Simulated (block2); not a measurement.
**SiHCl (SMILES [SiH]Cl): DMRG/STO-6G**

What is the vertical singlet–triplet gap of SiHCl at DMRG/STO-6G? Input form: a Python script.

The calculation is run with block2 0.5.4.

3 further runs of the same task are left out: 3 set aside as unsound or not needed.

## (1) The structure to begin with

The species is SiHCl (3 atoms), meant as a singlet with charge 0. As SMILES, `[SiH]Cl`. Geometry: relaxed at GFN2-xTB.

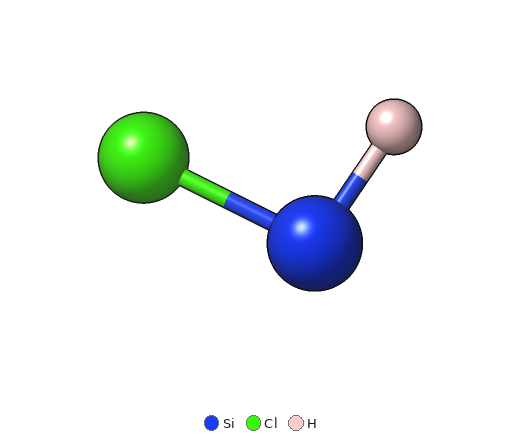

The structure, seen from a chosen angle (silicon blue, chlorine green, hydrogen pink).

## (2) A single-point energy at DMRG/STO-6G

The input, run_dmrg.py:

```python
import numpy as np
from pyscf import cc, dft, gto, mcscf, mp, scf
from pyblock2._pyscf.ao2mo import integrals as itg
from pyblock2.driver.core import DMRGDriver, SymmetryTypes

mol = gto.M(atom="""
Si
Cl 1 2.063384
H 1 1.48347 2 97.25534
""", basis="sto-6g", verbose=4)
print("basis functions = %d" % (mol.nao))
mf = scf.RHF(mol)
mf.conv_tol = 1e-10
mf.max_cycle = 200
mf.kernel()
if not mf.converged:
    mf = mf.newton().run(mf.mo_coeff, mf.mo_occ)
print(f"E(HF) = {mf.e_tot:.10f}")
ref = mf
pt = mp.MP2(ref, frozen=10).run()
mycc = cc.CCSD(ref, frozen=10)
mycc.max_cycle = 150
mycc.kernel()
print(f"E(MP2) = {pt.e_tot:.10f}")
if mycc.converged:
    print("CCSD total energy = %.10f" % (mycc.e_tot))
    print("E(CCSD(T)) = %.10f" % (mycc.e_tot + mycc.ccsd_t()))
    print("T1 = %.4f" % (mycc.get_t1_diagnostic()))
ks = dft.RKS(mol, xc="b3lyp").set(conv_tol=1e-9, verbose=3).run()
if ks.converged:
    print("E(B3LYP) = %.8f" % (ks.e_tot))
ks = dft.RKS(mol, xc="tpssh").set(conv_tol=1e-9, verbose=3).run()
if ks.converged:
    print("E(TPSSh) = %.8f" % (ks.e_tot))
ks = dft.RKS(mol, xc="bhandhlyp").set(conv_tol=1e-9, verbose=3).run()
if ks.converged:
    print("E(BHLYP) = %.8f" % (ks.e_tot))
ks = dft.RKS(mol, xc="tpss").set(conv_tol=1e-9, verbose=3).run()
if ks.converged:
    print(f"E(TPSS) = {ks.e_tot:.8f}")
occ_no, mo = mcscf.addons.make_natural_orbitals(cc.CCSD(mf, frozen=10).run())
mf.mo_coeff = mo
ncas, n_elec, spin, ecore, h1e, g2e, orb_sym = itg.get_rhf_integrals(mf, ncore=10, ncas=9, pg_symm=False, g2e_symm=8)
dmrg = DMRGDriver(scratch="./tmp", symm_type=SymmetryTypes.SU2, stack_mem=1500 << 20, n_threads=1)
dmrg.initialize_system(n_sites=ncas, n_elec=n_elec, spin=spin, orb_sym=orb_sym)
mpo = dmrg.get_qc_mpo(h1e=h1e, g2e=g2e, ecore=ecore, iprint=0)
occs = np.array([1.9] * 6 + [0.1] * 3)
psi = dmrg.get_random_mps(tag="GS", bond_dim=25, nroots=1, occs=occs)
bond_dims = [25] * 4 + [50] * 4 + [75] * 3 + [100] * 3
noises = [0.001] * 4 + [0.0001] * 4 + [0.0001] * 3 + [1e-05] * 3 + [0]
thrds = [1e-08] * 14
e = dmrg.dmrg(mpo, psi, n_sweeps=20, tol=1e-07, bond_dims=bond_dims, noises=noises, thrds=thrds, iprint=1)
ms, dws, es = dmrg.get_dmrg_results()
print("DW = %.3e" % (dws[-1]))
print(f"total energy = {e:.10f}")
dm1 = dmrg.get_1pdm(psi)
print("NOONs =", np.round(np.linalg.eigvalsh(dm1)[::-1], 5).tolist())
c_act = mf.mo_coeff[:, 10:19]
dm_ao = c_act @ dm1 @ c_act.T + 2 * mf.mo_coeff[:, :10] @ mf.mo_coeff[:, :10].T
print("dipole moment (debye) =", np.round(scf.hf.dip_moment(mol, dm_ao, verbose=0), 4).tolist())
print(f"largest bipartite entropy = {max(dmrg.get_bipartite_entanglement(psi)):.4f}")
ci = mcscf.CASCI(mf, 9, (6, 6))
ci.fix_spin_(ss=0)
ci.fcisolver.conv_tol = 1e-10
ci.fcisolver.max_cycle = 200
ci.kernel()
print(f"FCI energy = {ci.e_tot:.10f}")
```

Started as:

```bash
$ python run_dmrg.py
```

The log of the run:

```text
[INPUT] verbose = 4
[INPUT] num. atoms = 3
[INPUT] num. electrons = 32
[INPUT] charge = 0
[INPUT] spin (= nelec alpha-beta = 2S) = 0
[INPUT] symmetry False subgroup None
[INPUT] Mole.unit = angstrom
[INPUT] Symbol           X                Y                Z      unit          X                Y                Z       unit  Magmom
[INPUT]  1 Si     0.000000000000   0.000000000000   0.000000000000 AA    0.000000000000   0.000000000000   0.000000000000 Bohr   0.0
[INPUT]  2 Cl     2.063384000000   0.000000000000   0.000000000000 AA    3.899230649810   0.000000000000   0.000000000000 Bohr   0.0
[INPUT]  3 H     -0.187349538800   0.000000000000   1.471592128007 AA   -0.354039317896   0.000000000000   2.780906088999 Bohr   0.0

nuclear repulsion = 69.3770360109106
number of shells = 11
number of NR pGTOs = 114
number of NR cGTOs = 19
basis = sto-6g
ecp = {}
CPU time:         0.41
basis functions = 19

[... 37 lines left out ...]
converged SCF energy = -746.449635323942
[... 23 lines left out ...]
Init t2, MP2 energy = -746.483279048654  E_corr(MP2) -0.0336437247115691
[... 11 lines left out ...]
CCSD converged
[... 2 lines left out ...]
CCSD total energy = -746.4992127559
[... 12 lines left out ...]
converged SCF energy = -747.630047480455
[... 10 lines left out ...]
converged SCF energy = -747.678950710063
[... 10 lines left out ...]
converged SCF energy = -747.644561674426
[... 10 lines left out ...]
converged SCF energy = -747.677845115121
[... 14 lines left out ...]
Init t2, MP2 energy = -746.483279048654  E_corr(MP2) -0.0336437247115691
[... 11 lines left out ...]
CCSD converged
[... 39 lines left out ...]
Sweep =   10 | Direction =  forward | Bond dimension =   75 | Noise =  1.00e-04 | Dav threshold =  1.00e-08
Time elapsed =      1.431 | E =    -746.5004368927 | DE = -5.40e-08 | DW = 6.95490e-08

Sweep =   11 | Direction = backward | Bond dimension =  100 | Noise =  1.00e-05 | Dav threshold =  1.00e-08
Time elapsed =      1.681 | E =    -746.5004368976 | DE = -4.91e-09 | DW = 1.68329e-09

Sweep =   12 | Direction =  forward | Bond dimension =  100 | Noise =  1.00e-05 | Dav threshold =  1.00e-08
Time elapsed =      1.947 | E =    -746.5004368961 | DE = 1.47e-09 | DW = 1.83140e-09

Sweep =   13 | Direction = backward | Bond dimension =  100 | Noise =  1.00e-05 | Dav threshold =  1.00e-08
Time elapsed =      2.202 | E =    -746.5004368961 | DE = 2.65e-12 | DW = 1.38756e-09

Sweep =   14 | Direction =  forward | Bond dimension =  100 | Noise =  0.00e+00 | Dav threshold =  1.00e-08
Time elapsed =      2.412 | E =    -746.5004368958 | DE = 2.56e-10 | DW = 1.26462e-19

DW = 1.265e-19
total energy = -746.5004368958
NOONs = [1.99979, 1.99923, 1.99143, 1.98528, 1.97333, 1.94104, 0.05122, 0.03348, 0.0252]
dipole moment (debye) = [-2.5822, 0.0, 0.1106]
largest bipartite entropy = 0.2876

******** <class 'pyscf.mcscf.casci.CASCI'> ********
CAS (6e+6e, 9o), ncore = 10, nvir = 0
natorb = False
canonicalization = True
sorting_mo_energy = False
max_memory 1800 MB (current use 285 MB)
******** <class 'pyscf.fci.addons.SpinPenaltyFCISolver'> ********
max. cycles = 200
conv_tol = 1e-10
davidson only = True
linear dependence = 1e-12
level shift = 0.001
max iter space = 12
max_memory 1800 MB
nroots = 1
pspace_size = 400
spin = None
Density matrix diagonal elements [1.99978952 1.99922761 1.99141772 1.98520722 1.97337582 1.94106171
 0.05123189 0.03341307 0.02527544]
CASCI converged
CASCI E = -746.500436897840  E(CI) = -28.7694631997520  S^2 = 0.0000000
FCI energy = -746.5004368978
```

Wall time 7.8 s (1 thread of Arm Neoverse V2, shared host); peak memory 0.27 GiB.

## (3) The triplet: a single-point energy at DMRG/STO-6G

The input, run_dmrg.py:

```python
import numpy as np
from pyscf import cc, dft, gto, mcscf, mp, scf
from pyblock2._pyscf.ao2mo import integrals as itg
from pyblock2.driver.core import DMRGDriver, SymmetryTypes

geom = """
Si    -0.530980     0.539630    -0.241950
Cl     1.274820     0.366150     0.741180
H     -0.743840    -0.905770    -0.499230
"""
mol = gto.M(
    atom=geom,
    basis="sto-6g",
    spin=2,
    verbose=3,
)
print("basis functions          = %d" % (mol.nao))
mf = scf.ROHF(mol)
mf.conv_tol = 1e-10
mf.max_cycle = 200
mf.kernel()
if not mf.converged:
    mf = mf.newton().run(mf.mo_coeff, mf.mo_occ)
print("E(HF)                    = %.10f" % (mf.e_tot))
# single-reference ladder for comparison
ref = scf.UHF(mol).run(mf.make_rdm1(), conv_tol=1e-10)
pt = mp.MP2(ref, frozen=10).run()
mycc = cc.CCSD(ref, frozen=10)
mycc.max_cycle = 150
mycc.kernel()
print("MP2 total energy         = %.10f" % (pt.e_tot))
if mycc.converged:
    print("E(CCSD)                  = %.10f" % (mycc.e_tot))
    print("E(CCSD(T))               = %.10f" % (mycc.e_tot + mycc.ccsd_t()))
# a few density functionals on the same geometry and basis
ks = dft.UKS(mol, xc="b3lyp").set(conv_tol=1e-9, verbose=3).run(mf.make_rdm1())
if ks.converged:
    print(f"E(B3LYP)                 = {ks.e_tot:.8f}")
ks = dft.UKS(mol, xc="tpssh").set(conv_tol=1e-9, verbose=3).run(mf.make_rdm1())
if ks.converged:
    print("E(TPSSh)                 = %.8f" % (ks.e_tot))
ks = dft.UKS(mol, xc="bhandhlyp").set(conv_tol=1e-9, verbose=3).run(mf.make_rdm1())
if ks.converged:
    print("E(BHLYP)                 = %.8f" % (ks.e_tot))
ks = dft.UKS(mol, xc="tpss").set(conv_tol=1e-9, verbose=3).run(mf.make_rdm1())
if ks.converged:
    print(f"E(TPSS)                  = {ks.e_tot:.8f}")
# natural orbitals of MP2 give a compact matrix product state
occ_no, mo = mcscf.addons.make_natural_orbitals(mp.MP2(mf.to_uhf(), frozen=10).run())
mf.mo_coeff = mo
ncas, n_elec, spin, ecore, h1e, g2e, orb_sym = itg.get_rhf_integrals(mf, ncore=10, ncas=9, pg_symm=False, g2e_symm=1)
drv = DMRGDriver(scratch="./tmp", symm_type=SymmetryTypes.SU2, stack_mem=1500 << 20, n_threads=1)
# order the orbitals along the chain
idx = drv.orbital_reordering(h1e, g2e, method="fiedler")
print("orbital order:", idx.tolist())
h1e = h1e[np.ix_(idx, idx)]
g2e = g2e[np.ix_(idx, idx, idx, idx)]
orb_sym = np.array(orb_sym)[idx]
drv.initialize_system(n_sites=ncas, n_elec=n_elec, spin=spin, orb_sym=orb_sym)
mpo = drv.get_qc_mpo(h1e=h1e, g2e=g2e, ecore=ecore, iprint=0)
occs = np.array([1.8] * 5 + [1.0] * 2 + [0.2] * 2)[idx]
mps = drv.get_random_mps(tag="GS", bond_dim=25, nroots=1, occs=occs)
bond_dims = [25] * 4 + [50] * 3 + [75] * 2 + [100] * 4
noises = [0.001] * 4 + [0.0001] * 3 + [0.0001] * 2 + [1e-05] * 4 + [0]
thrds = [1e-07] * 13
e = drv.dmrg(mpo, mps, n_sweeps=19, tol=1e-06, bond_dims=bond_dims, noises=noises, thrds=thrds, iprint=1)
ms, dws, es = drv.get_dmrg_results()
print("DW                       = %.3e" % (dws[-1]))
print("total energy             = %.10f" % (e))
dm1 = drv.get_1pdm(mps)
print("occupation numbers       =", np.round(np.linalg.eigvalsh(dm1)[::-1], 5).tolist())
c_act = mf.mo_coeff[:, 10:19][:, idx]
dm_ao = c_act @ dm1 @ c_act.T + 2 * mf.mo_coeff[:, :10] @ mf.mo_coeff[:, :10].T
print("dipole / D               =", np.round(scf.hf.dip_moment(mol, dm_ao, verbose=0), 4).tolist())
print(f"max block entropy        = {max(drv.get_bipartite_entanglement(mps)):.4f}")
csf, coef = drv.get_csf_coefficients(mps, cutoff=0.05, iprint=1)
print(f"c0^2                     = {np.max(np.abs(coef)) ** 2:.4f}")
# FCI check
ci = mcscf.CASCI(mf, 9, (7, 5))
ci.fix_spin_(ss=2)
ci.fcisolver.conv_tol = 1e-10
ci.fcisolver.max_cycle = 200
ci.kernel()
print("E(FCI)                   = %.10f" % (ci.e_tot))
```

Started as:

```bash
$ python run_dmrg.py
```

The log of the run:

```text
basis functions          = 19
converged SCF energy = -746.397321824199
E(HF)                    = -746.3973218242
converged SCF energy = -746.397779694915  <S^2> = 2.0022822  2S+1 = 3.0015211
E(UMP2) = -746.420552536639  E_corr = -0.0227728417248728
E(SCS-UMP2) = -746.423712303004  E_corr = -0.0259326080895738
E(UCCSD) = -746.4324338583417  E_corr = -0.034654163427157
MP2 total energy         = -746.4205525366
E(CCSD)                  = -746.4324338583
UCCSD(T) correction = -0.00057581504353764
E(CCSD(T))               = -746.4330096734
converged SCF energy = -747.552787658402  <S^2> = 2.001022  2S+1 = 3.0006812
E(B3LYP)                 = -747.55278766

WARN: HOMO -0.0759147353131686 >= LUMO -0.0803759830658174

WARN: HOMO -0.0486796851444898 >= LUMO -0.056722899939274

WARN: HOMO -0.0647942394858612 >= LUMO -0.0690622678426662

WARN: HOMO -0.0645701641038797 >= LUMO -0.0684722549349719

WARN: HOMO -0.0645786774904653 >= LUMO -0.0683752501521843

WARN: HOMO -0.0645151585788578 >= LUMO -0.068355840890741

WARN: HOMO -0.0645137259832779 >= LUMO -0.0683667132206069

WARN: HOMO -0.0645118813078375 >= LUMO -0.0683645795835976

[... 2 lines left out ...]
converged SCF energy = -747.570555273144  <S^2> = 2.0015812  2S+1 = 3.0010539
[... 4 lines left out ...]
WARN: HOMO -0.0146249760422626 >= LUMO -0.0625416757427119
[... 3 lines left out ...]
WARN: HOMO -0.0430701105774996 >= LUMO -0.0819307714863441
[... 3 lines left out ...]
WARN: HOMO -0.0433611729940573 >= LUMO -0.0817506995895866
[... 3 lines left out ...]
WARN: HOMO -0.0433465902467347 >= LUMO -0.0817548465297863
[... 3 lines left out ...]
converged SCF energy = -747.606287888538  <S^2> = 2.001467  2S+1 = 3.0009779
[... 32 lines left out ...]
Sweep =    9 | Direction = backward | Bond dimension =  100 | Noise =  1.00e-05 | Dav threshold =  1.00e-07
Time elapsed =      1.643 | E =    -746.4332083209 | DE = -1.89e-09 | DW = 5.01404e-09

Sweep =   10 | Direction =  forward | Bond dimension =  100 | Noise =  1.00e-05 | Dav threshold =  1.00e-07
Time elapsed =      1.960 | E =    -746.4332083184 | DE = 2.52e-09 | DW = 8.28410e-09

Sweep =   11 | Direction = backward | Bond dimension =  100 | Noise =  1.00e-05 | Dav threshold =  1.00e-07
Time elapsed =      2.261 | E =    -746.4332083115 | DE = 6.93e-09 | DW = 5.00098e-09

Sweep =   12 | Direction =  forward | Bond dimension =  100 | Noise =  1.00e-05 | Dav threshold =  1.00e-07
Time elapsed =      2.577 | E =    -746.4332083110 | DE = 4.87e-10 | DW = 6.52836e-09

Sweep =   13 | Direction = backward | Bond dimension =  100 | Noise =  0.00e+00 | Dav threshold =  1.00e-07
Time elapsed =      2.840 | E =    -746.4332083086 | DE = 2.40e-09 | DW = 1.33995e-18

DW                       = 1.340e-18
total energy             = -746.4332083086
occupation numbers       = [1.9997, 1.99768, 1.9963, 1.98187, 1.96542, 1.00526, 1.00204, 0.02979, 0.02193]
dipole / D               = [-2.9341, 1.09, -1.5195]
max block entropy        = 0.2014
DTRIE T =      0.001
Number of CSF =          4 (cutoff =      0.05)
Sum of weights of included CSF =    0.975313824726697

CSF          0 0--202222  =   -0.981365561411707
CSF          1 2--002222  =    0.078966136027760
CSF          2 --2002222  =    0.058305697055033
CSF          3 0--220222  =    0.050992692158319
c0^2                     = 0.9631
CASCI E = -746.433208335342  E(CI) = -28.7035384416166  S^2 = 2.0000000
E(FCI)                   = -746.4332083353
```

It took 11 s on 1 thread of Arm Neoverse V2, shared host; peak memory 0.26 GiB.

## (4) What came out

Level: DMRG/STO-6G, 10 core orbitals frozen.

| quantity | value |
| --- | --- |
| run 1, DMRG/STO-6G: total energy | -746.50044 Eh |
| run 1, DMRG/STO-6G: dipole moment (of the density that the program reports) | 2.58 D |
| run 1, DMRG/STO-6G: T1 diagnostic of the CCSD step | 0.011 |
| triplet: total energy | -746.43321 Eh |
| triplet: dipole moment (of the density that the program reports) | 3.48 D |
| vertical energy of the triplet above the singlet | 1.829 eV |

At this shape the triplet lies 1.83 eV (177 kJ/mol) above the singlet. In a minimal basis such a difference can be off by several eV, whatever the method.
